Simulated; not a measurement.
# CH₆AlBSe: nudged elastic band

The run: nudged elastic band of CH₆AlBSe, SMILES C[Se][BH][AlH2]. Method and program: RKS BLYP-D4/def2-SVP.

One setting was made poor on purpose. It belongs to a series of runs on one base structure; here: band between the two ends. Figures and captions count atoms from 1; the log counts them from 0 in places.

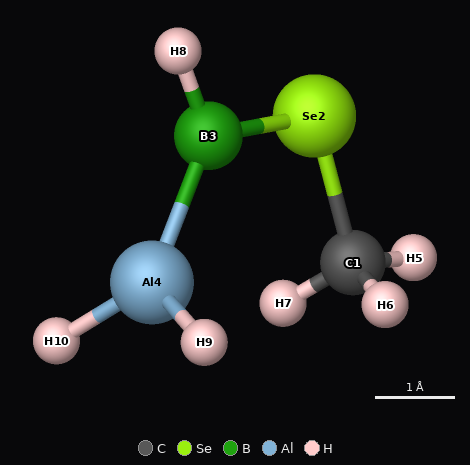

Figure 1. The starting structure (ball-and-stick view, seen at a tilt; atoms are numbered from 1 in the order of the input). Sticks mark near contacts.

## Input
```yaml
crystal:
  periodic: [false, false, false]
  atoms:
    - { symbol: C, position_ang: [-1.370915, 0.300862, -1.09338] }
    - { symbol: Se, position_ang: [-1.167493, -1.474553, -0.190706] }
    - { symbol: B, position_ang: [0.432427, -1.26942, 0.839471] }
    - { symbol: Al, position_ang: [1.618085, 0.478212, 0.916891] }
    - { symbol: H, position_ang: [-2.274585, 0.255088, -1.728027] }
    - { symbol: H, position_ang: [-1.496153, 1.092041, -0.331403] }
    - { symbol: H, position_ang: [-0.486337, 0.498649, -1.726444] }
    - { symbol: H, position_ang: [0.669564, -2.297684, 1.445959] }
    - { symbol: H, position_ang: [1.360191, 1.624796, 2.008535] }
    - { symbol: H, position_ang: [2.798318, 0.74091, -0.137796] }
basis:
  gaussian: { orbitals: def2-SVP }
hamiltonian:
  xc: blyp
  dispersion: d4
neb:
  order_check: false
  images: 1
  f_tol: 0.05
  max_iterations: 60
  initial_path: idpp
  climbing: true
  final_atoms:
    - { symbol: C, position_ang: [-1.36810985, 0.29882603, -1.09813864] }
    - { symbol: Se, position_ang: [-1.16589275, -1.47536431, -0.1925459] }
    - { symbol: B, position_ang: [0.43186238, -1.2681045, 0.84111819] }
    - { symbol: Al, position_ang: [1.61439085, 0.481335, 0.92078048] }
    - { symbol: H, position_ang: [-2.28087452, 0.25763792, -1.72050306] }
    - { symbol: H, position_ang: [-1.47744479, 1.09360391, -0.33721419] }
    - { symbol: H, position_ang: [-0.49059901, 0.48792758, -1.74393191] }
    - { symbol: H, position_ang: [0.6672934, -2.29606772, 1.44885023] }
    - { symbol: H, position_ang: [2.81064104, 0.73483357, -0.11837273] }
    - { symbol: H, position_ang: [1.34183523, 1.63427351, 2.00305752] }
```

Launch command:
```bash
dft run input.yaml --threads 2 --pin off --max-ram 3072MiB --backend cpu --events-out ev --progress --plain --runs-dir out
```

## What the program printed
```
Engine: dft, x86_64-unknown-linux-gnu
Functional definition: BLYP
  parameter beta = 0.0042
  parameter a = 0.04918
  parameter b = 0.132
  parameter c = 0.2533
  parameter d = 0.349
  exchange = b88_x(beta = beta)
  correlation = lyp_c(a = a, b = b, c = c, d = d)
1199 factors; their error is unknown
mean field evaluation 1: about -73734.2592 eV, gradient 6.3e1 eV
mean field evaluation 2: about -73716.8043 eV, gradient 9.4e1 eV
mean field evaluation 4: about -73745.4192 eV, gradient 4.2e0 eV
mean field evaluation 8: about -73745.4766 eV, gradient 1.1e-1 eV
mean field evaluation 16: about -73745.3496 eV, gradient 7.9e-5 eV
mean field -73745.34955205 eV, -2710.0916096446 hartree, gradient 1.0e-5 eV, S^2 0.000000; 0 other end points of the search recorded, 0 dependent functions left out
the calculation of the forces begins
reference -73745.34992125 eV, -2710.0916232126 hartree; 32, 32 occupied and 76, 76 virtual orbitals, 1199 factors
1199 factors; their error is unknown
mean field evaluation 32: about -73745.3496 eV, gradient 1.1e-3 eV
mean field -73745.34956012 eV, -2710.0916099412 hartree, gradient 1.0e-5 eV, S^2 0.000000; 0 other end points of the search recorded, 0 dependent functions left out
the calculation of the forces begins
reference -73745.34992930 eV, -2710.0916235084 hartree; 32, 32 occupied and 76, 76 virtual orbitals, 1199 factors
NEB end point (image 0): max|allowed force component| = 6.465e-3 eV/Å (the criterion of neb.relax_end_points is 1.000e-2)
NEB end point (image 2): max|allowed force component| = 1.355e-2 eV/Å (the criterion of neb.relax_end_points is 1.000e-2)
1199 factors; their error is unknown
mean field -73744.81668245 eV, -2710.0720270480 hartree, gradient 2.4e-5 eV, S^2 0.000000; 0 other end points of the search recorded, 0 dependent functions left out
the calculation of the forces begins
reference -73744.81705017 eV, -2710.0720405614 hartree; 32, 32 occupied and 76, 76 virtual orbitals, 1199 factors
NEB iter   1: max|band force component| = 1.074e0 eV/Å  barrier→ = 0.5327 eV  barrier← = 0.5327 eV  Δτ_max = 0.1963 Å  (84 SCF iters)
these checks for a lower state are left out or cut short: starts, cluster_reference, orbital_swaps, neighbouring_geometries, increment
1199 factors; their error is unknown
mean field -73745.14973826 eV, -2710.0842666233 hartree, gradient 2.1e-5 eV, S^2 0.000000; 0 other end points of the search recorded, 0 dependent functions left out
the calculation of the forces begins
reference -73745.15010918 eV, -2710.0842802541 hartree; 32, 32 occupied and 76, 76 virtual orbitals, 1199 factors
NEB iter   2: max|band force component| = 4.606e-1 eV/Å  barrier→ = 0.2117 eV  barrier← = 0.2117 eV  CI = image 1  Δτ_max = 0.1619 Å  (29 SCF iters)
these checks for a lower state are left out or cut short: starts, cluster_reference, orbital_swaps, neighbouring_geometries, increment
1199 factors; their error is unknown
mean field evaluation 64: about -73745.2479 eV, gradient 1.4e-1 eV
mean field -73745.24791914 eV, -2710.0878747041 hartree, gradient 2.1e-5 eV, S^2 0.000000; 0 other end points of the search recorded, 0 dependent functions left out
the calculation of the forces begins
reference -73745.24829121 eV, -2710.0878883772 hartree; 32, 32 occupied and 76, 76 virtual orbitals, 1199 factors
NEB iter   3: max|band force component| = 2.239e-1 eV/Å  barrier→ = 0.1199 eV  barrier← = 0.1199 eV  CI = image 1  Δτ_max = 0.1209 Å  (29 SCF iters)
these checks for a lower state are left out or cut short: starts, cluster_reference, orbital_swaps, neighbouring_geometries, increment
1199 factors; their error is unknown
mean field -73745.27526989 eV, -2710.0888798257 hartree, gradient 1.4e-5 eV, S^2 0.000000; 0 other end points of the search recorded, 0 dependent functions left out
the calculation of the forces begins
reference -73745.27564183 eV, -2710.0888934942 hartree; 32, 32 occupied and 76, 76 virtual orbitals, 1199 factors
NEB iter   4: max|band force component| = 1.353e-1 eV/Å  barrier→ = 0.0881 eV  barrier← = 0.0881 eV  CI = image 1  Δτ_max = 0.1635 Å  (30 SCF iters)
these checks for a lower state are left out or cut short: starts, cluster_reference, orbital_swaps, neighbouring_geometries, increment
1199 factors; their error is unknown
mean field -73745.28730785 eV, -2710.0893222124 hartree, gradient 1.8e-5 eV, S^2 0.000000; 0 other end points of the search recorded, 0 dependent functions left out
the calculation of the forces begins
reference -73745.28767698 eV, -2710.0893357776 hartree; 32, 32 occupied and 76, 76 virtual orbitals, 1199 factors
NEB iter   5: max|band force component| = 1.407e-1 eV/Å  barrier→ = 0.0703 eV  barrier← = 0.0702 eV  CI = image 1  Δτ_max = 0.0818 Å  (29 SCF iters)
these checks for a lower state are left out or cut short: starts, cluster_reference, orbital_swaps, neighbouring_geometries, increment
1199 factors; their error is unknown
mean field -73745.28849896 eV, -2710.0893659849 hartree, gradient 1.3e-5 eV, S^2 0.000000; 0 other end points of the search recorded, 0 dependent functions left out
the calculation of the forces begins
reference -73745.28886622 eV, -2710.0893794814 hartree; 32, 32 occupied and 76, 76 virtual orbitals, 1199 factors
NEB iter   6: max|band force component| = 9.278e-2 eV/Å  barrier→ = 0.0654 eV  barrier← = 0.0653 eV  CI = image 1  Δτ_max = 0.0670 Å  (30 SCF iters)
these checks for a lower state are left out or cut short: starts, cluster_reference, orbital_swaps, neighbouring_geometries, increment
1199 factors; their error is unknown
mean field evaluation 96: about -73745.2876 eV, gradient 1.8e-5 eV
mean field -73745.28759911 eV, -2710.0893329160 hartree, gradient 1.8e-5 eV, S^2 0.000000; 0 other end points of the search recorded, 0 dependent functions left out
the calculation of the forces begins
reference -73745.28796458 eV, -2710.0893463468 hartree; 32, 32 occupied and 76, 76 virtual orbitals, 1199 factors
1199 factors; their error is unknown
mean field -73745.28759911 eV, -2710.0893329160 hartree, gradient 1.8e-5 eV, S^2 0.000000; 1 other end points of the search recorded, 0 dependent functions left out
the calculation of the forces begins
reference -73745.28796458 eV, -2710.0893463468 hartree; 32, 32 occupied and 76, 76 virtual orbitals, 1199 factors
NEB iter   7: max|band force component| = 1.345e-2 eV/Å  barrier→ = 0.0632 eV  barrier← = 0.0632 eV  CI = image 1  Δτ_max = 0.0000 Å  (58 SCF iters)
```

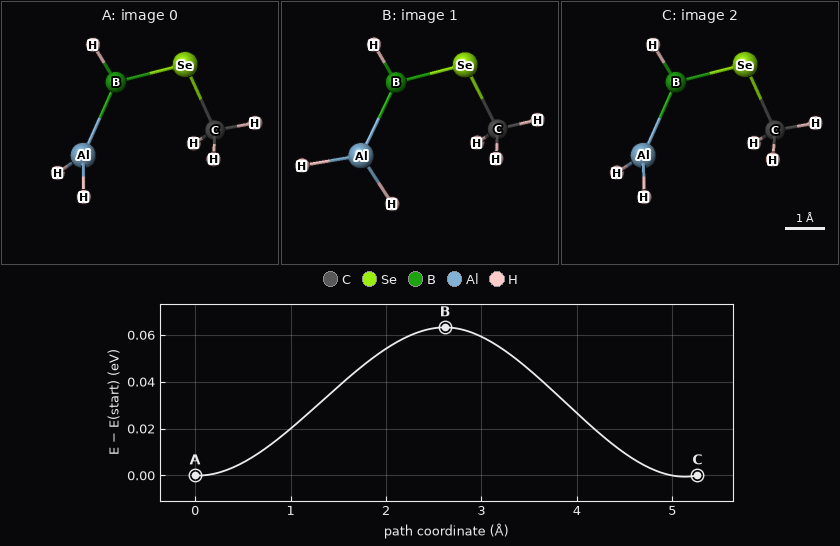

Figure 2. Images of the last band (counted from 0; ball-and-stick, seen at a tilt) above the energy along the path; the line is a cubic interpolation that uses the forces. The highest image is number 1, 0.063 eV above the start and 0.063 eV above the end (the climbing image); start and end have the same energy. The path is 5.26 Å long. The band converged in 7 iterations.

```
Total energy: -73745.75322153 eV, -2710.1064442242 hartree
Atom 0 at    -1.032073    -0.100468    -1.521754 Å, force     0.006047     0.006522     0.001388 eV/Å
Atom 1 at    -1.221222    -1.413213    -0.023491 Å, force    -0.007605    -0.002778    -0.011297 eV/Å
Atom 2 at     0.061916    -0.883585     1.288799 Å, force    -0.011263    -0.012608     0.011440 eV/Å
Atom 3 at     1.409949     0.766223     1.171678 Å, force     0.010911     0.010076    -0.011231 eV/Å
Atom 4 at    -1.760401    -0.391711    -2.300002 Å, force     0.000890    -0.002727     0.004870 eV/Å
Atom 5 at    -1.254824     0.917049    -1.156525 Å, force     0.002682    -0.006814    -0.002065 eV/Å
Atom 6 at    -0.006626    -0.142398    -1.927902 Å, force    -0.006877     0.000592     0.003521 eV/Å
Atom 7 at    -0.003423    -1.647370     2.234174 Å, force     0.010379     0.013308    -0.005154 eV/Å
Atom 8 at     2.451778     1.104094     2.339761 Å, force    -0.001650    -0.008748     0.013344 eV/Å
Atom 9 at     1.438027     1.740281    -0.101639 Å, force    -0.003512     0.003177    -0.004817 eV/Å
Dipole moment:    -0.188762    -0.000114    -0.296959 e Å
this run last wrote the band of iteration 7 to [file]
```

## The last band as extended XYZ (Å, eV, eV/Å)
```
10
Properties=species:S:1:pos:R:3:forces:R:3 image=0 energy=-73745.81610
C    -1.3709    0.3009   -1.0934    0.0017   0.0008   0.0006
Se   -1.1675   -1.4746   -0.1907   -0.0014  -0.0005   0.0002
B     0.4324   -1.2694    0.8395    0.0019  -0.0001   0.0010
Al    1.6181    0.4782    0.9169    0.0049  -0.0004  -0.0018
H    -2.2746    0.2551   -1.7280    0.0043   0.0021   0.0024
H    -1.4962    1.0920   -0.3314    0.0003  -0.0027  -0.0064
H    -0.4863    0.4986   -1.7264   -0.0065   0.0008   0.0026
H     0.6696   -2.2977    1.4460   -0.0002   0.0009  -0.0008
H     1.3602    1.6248    2.0085   -0.0011  -0.0005  -0.0013
H     2.7983    0.7409   -0.1378   -0.0039  -0.0004   0.0034
10
Properties=species:S:1:pos:R:3:forces:R:3 image=1 energy=-73745.75286
C    -1.0321   -0.1005   -1.5218    0.0060   0.0065   0.0014
Se   -1.2212   -1.4132   -0.0235   -0.0076  -0.0028  -0.0113
B     0.0619   -0.8836    1.2888   -0.0113  -0.0126   0.0114
Al    1.4099    0.7662    1.1717    0.0109   0.0101  -0.0112
H    -1.7604   -0.3917   -2.3000    0.0009  -0.0027   0.0049
H    -1.2548    0.9170   -1.1565    0.0027  -0.0068  -0.0021
H    -0.0066   -0.1424   -1.9279   -0.0069   0.0006   0.0035
H    -0.0034   -1.6474    2.2342    0.0104   0.0133  -0.0052
H     2.4518    1.1041    2.3398   -0.0016  -0.0087   0.0133
H     1.4380    1.7403   -0.1016   -0.0035   0.0032  -0.0048
10
Properties=species:S:1:pos:R:3:forces:R:3 image=2 energy=-73745.81608
C    -1.3519    0.2885   -1.1209   -0.0024   0.0024  -0.0057
Se   -1.1572   -1.4807   -0.2040    0.0023   0.0017   0.0005
B     0.4234   -1.2626    0.8535   -0.0090  -0.0012  -0.0022
Al    1.5979    0.4917    0.9435    0.0136  -0.0022   0.0070
H    -2.2546    0.2410   -1.7573    0.0126   0.0031   0.0073
H    -1.4761    1.0864   -0.3655    0.0012  -0.0061  -0.0092
H    -0.4651    0.4780   -1.7538   -0.0121  -0.0001   0.0075
H     0.6531   -2.2869    1.4696    0.0030   0.0029  -0.0002
H     2.8094    0.7450   -0.0780   -0.0088   0.0031   0.0044
H     1.3042    1.6485    2.0160   -0.0002  -0.0037  -0.0095
```

## Summary

| quantity | value |
| --- | --- |
| outcome | converged |
| highest image above the start | 0.063 eV |
| highest image above the end | 0.063 eV |
| hardware | 2 threads of Intel Xeon @ 2.50GHz (Skylake/Cascade Lake), 16 GiB of memory available, shared host |
| wall time | 19 s (CPU time 37 s) |
| peak memory | 0.16 GiB |

## Remarks

A deliberately poor setting: few images. Whether the highest image is a saddle point, and of what order, was not checked.
